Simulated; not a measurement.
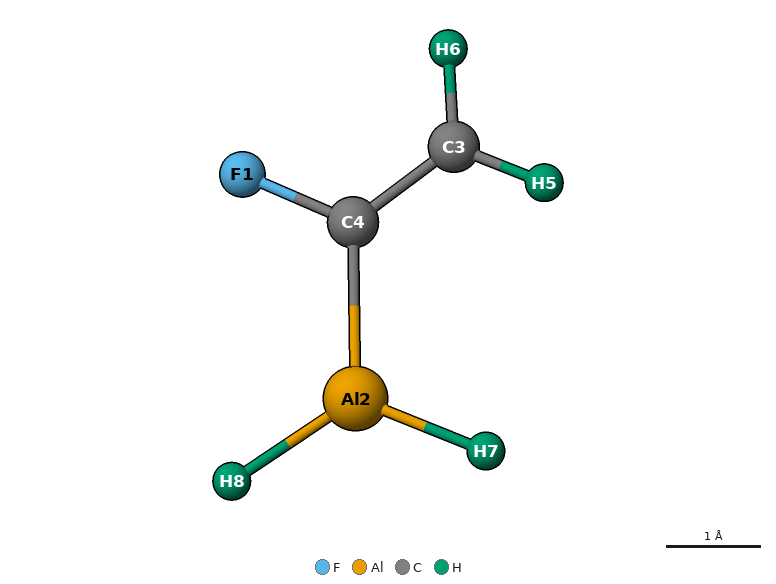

Orthographic view with a scale bar. Computed geometry: PBE-D4/def2-SVP optimisation. No frequency run is at hand to confirm it as a minimum.

Write Cartesian coordinates in Å in the frame of the picture: x to the right, y up, z towards the viewer, origin at the mean of the atomic positions.

```xyz
8
C2H4AlF
F   -1.58   0.95  -0.66
Al  -0.36  -1.45   0.35
C    0.69   1.25  -0.21
C   -0.39   0.44  -0.22
H    1.66   0.86   0.14
H    0.63   2.30  -0.54
H    1.04  -2.01   0.88
H   -1.69  -2.34   0.27
```

Cost: the run behind this (8 atoms in its input) took 29 s of wall time on 2 threads of Arm Neoverse V1. The host was shared, so the time is rough. The program was a development build.
